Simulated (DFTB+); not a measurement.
## Run report: C$_{4}$H$_{10}$Si, single-point calculation

System: C$_{4}$H$_{10}$Si.
Method: GFN2-xTB, R-SCC, dispersion built in (DFTB+ 25.1).

The geometry: force field.

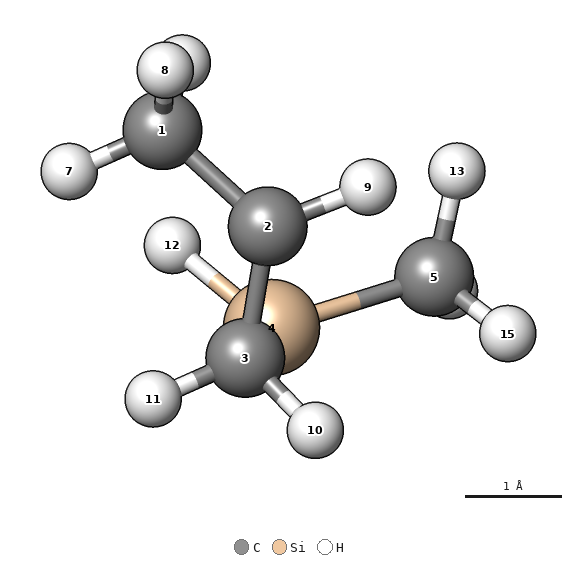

Figure 1. The structure as given in the input (ball-and-stick view, seen at a tilt; atoms are numbered from 1 in the order of the input). Bond lengths as drawn: C–C 1.45 to 1.49 Å, C–H 1.05 to 1.17 Å, C–Si 1.73 to 1.86 Å and H–Si 1.50 Å.

### Input file (dftb_in.hsd)
```
Geometry = xyzFormat {
  <<< "mol.xyz"
}

Hamiltonian = xTB {
  Method = "GFN2-xTB"
  Filling = MethfesselPaxton {
    Temperature [K] = 1000
    Order = 2
  }
}

Options {
  WriteResultsTag = Yes
}

InputVersion = 25.1
```

### File mol.xyz
```
15

C     -0.984700    -1.737500    -0.298800
C     -0.052900    -0.990800     0.591100
C      1.270900    -0.630800     0.121000
Si     0.737300     0.797700    -0.696500
C      0.034300     2.205700     0.300900
H     -1.801600    -0.993500    -0.687800
H     -0.509600    -2.177200    -1.152300
H     -1.504000    -2.455100     0.258500
H     -0.528000    -0.396800     1.416300
H      2.025700    -0.429500     0.956200
H      1.790200    -1.371700    -0.477700
H     -0.122600     0.560200    -1.898100
H     -1.052900     2.075700     0.613400
H      0.040100     3.154000    -0.240400
H      0.635900     2.338700     1.223400
```

Run as:
```bash
dftb+ > output.log
```

### Log
```
|  DFTB+ development version (commit: a23bfb2)

Reading input file 'dftb_in.hsd'
Parser version: 14

--------------------------------------------------------------------------------

Processed input in HSD format written to 'dftb_pin.hsd'

Starting initialization...
--------------------------------------------------------------------------------
OpenMP threads:              1
Chosen random seed:          287081825
Current stacksize:           unlimited
Mode:                        Static calculation
Self consistent charges:     Yes
SCC-tolerance:                 0.100000E-04
Max. scc iterations:                    100
Shell resolved Hubbard:      Yes
Spin polarisation:           No
Nr. of up electrons:            15.000000
Nr. of down electrons:          15.000000
Periodic boundaries:         No
Electronic solver:           Relatively robust
Mixer:                       Broyden mixer
Mixing parameter:                  0.200000
Nr. of chrg. vec. in memory:            100
Max. SCC-cycles:                        100
tblite library version:      0.3.0
-> parametrization:          GFN2-xTB
-> repulsion:                Yes
-> dispersion:               Yes
-> halogen bonding:          No
-> electrostatics:           Yes
   -> isotropic:             Yes
   -> anisotropic:           Yes
   -> third-order:           Yes
Electronic temperature:              0.316682E-02 H      0.861734E-01 eV
Initial charges:             Set automatically (system chrg:   0.000E+00)
Included shells:             C:  s, p
                            Si:  s, p, d
                             H:  s
Extra options:
                             Mulliken analysis

--------------------------------------------------------------------------------

***  Geometry step: 0

 iSCC Total electronic   Diff electronic      SCC error
    1   -0.15137432E+02    0.00000000E+00    0.12834875E+01
    2   -0.15455125E+02   -0.15137432E+02    0.10819736E+01
    3   -0.15488224E+02   -0.31769295E+00    0.77625704E+00
    4   -0.15462082E+02   -0.33098715E-01    0.54437637E+00
    5   -0.15462595E+02    0.26141115E-01    0.28079517E+00
    6   -0.15477629E+02   -0.51266797E-03    0.10816712E+00
    7   -0.15479122E+02   -0.15034005E-01    0.45683432E-01
    8   -0.15483413E+02   -0.14932191E-02    0.28929943E-01
    9   -0.15483950E+02   -0.42903656E-02    0.95312712E-02
   10   -0.15484075E+02   -0.53681363E-03    0.63451469E-02
   11   -0.15484097E+02   -0.12590602E-03    0.24410902E-02
   12   -0.15484057E+02   -0.21548943E-04    0.10826481E-02
   13   -0.15484030E+02    0.39896784E-04    0.99498465E-03
   14   -0.15484028E+02    0.26784866E-04    0.77555817E-03
   15   -0.15484027E+02    0.21795061E-05    0.10964011E-03
   16   -0.15484029E+02    0.66035544E-06    0.62329569E-04
   17   -0.15484029E+02   -0.17113911E-05    0.36480949E-04
   18   -0.15484030E+02    0.66964059E-07    0.13801435E-04
   19   -0.15484030E+02   -0.46839641E-06    0.43087797E-05

Total Energy:                      -15.2546439321 H         -415.1000 eV
Extrapolated to 0K:                -15.2546439321 H         -415.1000 eV
Total Mermin free energy:          -15.2546439321 H         -415.1000 eV
Force related energy:              -15.2546439321 H         -415.1000 eV

--------------------------------------------------------------------------------
--------------------------------------------------------------------------------
SCC                                    +       0.03 ( 89.7%)       0.05 ( 91.7%)
--------------------------------------------------------------------------------
Missing                                +       0.00 ( 10.3%)       0.00 (  8.3%)
Total                                  =       0.04 (100.0%)       0.06 (100.0%)
--------------------------------------------------------------------------------
```

### File detailed.out
```
Methfessel-Paxton distribution function order           2

Calculation with static geometry

********************************************************************************
 iSCC Total electronic   Diff electronic      SCC error
   19   -0.15484030E+02   -0.46839641E-06    0.43087797E-05
********************************************************************************

 Total charge:    -0.00000000

 Atomic gross charges (e)
 Atom           Charge
    1      -0.08965405
    2      -0.10927719
    3      -0.10165782
    4       0.36871710
    5      -0.18079630
    6       0.00554676
    7       0.02810002
    8       0.04034081
    9      -0.01150981
   10       0.01782920
   11       0.02648647
   12      -0.07875817
   13       0.02905667
   14       0.02265116
   15       0.03292516

Nr. of electrons (up):     30.00000000
Atom populations (up)
 Atom       Population
    1       4.08965405
    2       4.10927719
    3       4.10165782
    4       3.63128290
    5       4.18079630
    6       0.99445324
    7       0.97189998
    8       0.95965919
    9       1.01150981
   10       0.98217080
   11       0.97351353
   12       1.07875817
   13       0.97094333
   14       0.97734884
   15       0.96707484

l-shell populations (up)
 Atom Sh.   l       Population
    1   1   0       1.03783318
    1   2   1       3.05182086
    2   1   0       1.10190297
    2   2   1       3.00737422
    3   1   0       1.05100236
    3   2   1       3.05065547
    4   1   0       1.42872091
    4   2   1       2.11919592
    4   3   2       0.08336607
    5   1   0       1.05961531
    5   2   1       3.12118098
    6   1   0       0.99445324
    7   1   0       0.97189998
    8   1   0       0.95965919
    9   1   0       1.01150981
   10   1   0       0.98217080
   11   1   0       0.97351353
   12   1   0       1.07875817
   13   1   0       0.97094333
   14   1   0       0.97734884
   15   1   0       0.96707484

Orbital populations (up)
 Atom Sh.   l   m       Population  Label
    1   1   0   0       1.03783318  s
    1   2   1  -1       1.02277802  p_y
    1   2   1   0       1.01150916  p_z
    1   2   1   1       1.01753368  p_x
    2   1   0   0       1.10190297  s
    2   2   1  -1       1.04136035  p_y
    2   2   1   0       0.98632695  p_z
    2   2   1   1       0.97968693  p_x
    3   1   0   0       1.05100236  s
    3   2   1  -1       1.02689662  p_y
    3   2   1   0       1.03400112  p_z
    3   2   1   1       0.98975773  p_x
    4   1   0   0       1.42872091  s
    4   2   1  -1       0.54128707  p_y
    4   2   1   0       0.56874669  p_z
    4   2   1   1       1.00916216  p_x
    4   3   2  -2       0.02179234  d_xy
    4   3   2  -1       0.05296979  d_yz
    4   3   2   0      -0.00084401  d_z2
    4   3   2   1       0.00978775  d_xz
    4   3   2   2      -0.00033980  d_x2-y2
    5   1   0   0       1.05961531  s
    5   2   1  -1       1.05965412  p_y
    5   2   1   0       1.04572136  p_z
    5   2   1   1       1.01580550  p_x
    6   1   0   0       0.99445324  s
    7   1   0   0       0.97189998  s
    8   1   0   0       0.95965919  s
    9   1   0   0       1.01150981  s
   10   1   0   0       0.98217080  s
   11   1   0   0       0.97351353  s
   12   1   0   0       1.07875817  s
   13   1   0   0       0.97094333  s
   14   1   0   0       0.97734884  s
   15   1   0   0       0.96707484  s

Fermi level:                        -0.2666287967 H           -7.2553 eV
Band energy:                       -14.7117716757 H         -400.3277 eV
TS:                                  0.0000000000 H            0.0000 eV
Band free energy (E-TS):           -14.7117716757 H         -400.3277 eV
Extrapolated E(0K):                -14.7117716757 H         -400.3277 eV
Input / Output electrons (q):     30.0000000000     30.0000000000

Energy H0:                         -15.5083491769 H         -422.0037 eV
Energy SCC:                          0.0243195419 H            0.6618 eV
Total Electronic energy:           -15.4840296350 H         -421.3419 eV
Repulsive energy:                    0.2387667590 H            6.4972 eV
Total energy:                      -15.2546439321 H         -415.1000 eV
Extrapolated to 0:                 -15.2546439321 H         -415.1000 eV
Total Mermin free energy:          -15.2546439321 H         -415.1000 eV
Force related energy:              -15.2546439321 H         -415.1000 eV

Non-constrained calculation

SCC converged

Dipole moment:    0.08132124    0.14329957    0.04755253 au
Dipole moment:    0.20669799    0.36423120    0.12086648 Debye
```

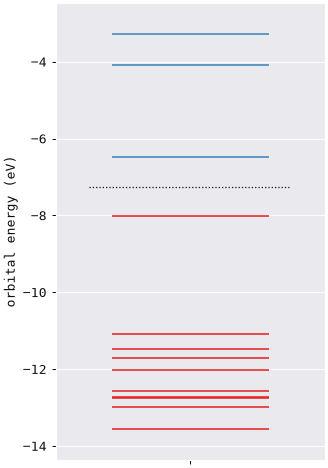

Figure 2. Orbital energies near the frontier; the dotted line parts filled from empty levels, and levels within 0.02 eV of each other stand side by side. Highest filled −8.03 eV, lowest empty −6.49 eV, 1.54 eV apart.

### Results in brief

```json
{"quantity": "outcome", "value": "converged"}
{"quantity": "Mermin free energy", "value": "−15.254644 hartree"}
{"quantity": "basis functions", "value": "35"}
{"quantity": "HOMO", "value": "−8.03 eV"}
{"quantity": "LUMO", "value": "−6.49 eV"}
{"quantity": "dipole moment", "value": "0.44 D"}
{"quantity": "hardware", "value": "1 thread of Intel Xeon @ 2.50GHz (Skylake/Cascade Lake), 32 GiB of memory available, shared host"}
{"quantity": "peak memory", "value": "0.072 GiB"}
```

Settings noted for this run: electronic_temperature.

The DFTB+ run behind this (15 atoms in its input) took 0.12 s (wall time) on one thread of Intel Xeon Platinum 8259CL (Skylake/Cascade Lake). The machine was shared, so the time is rough.
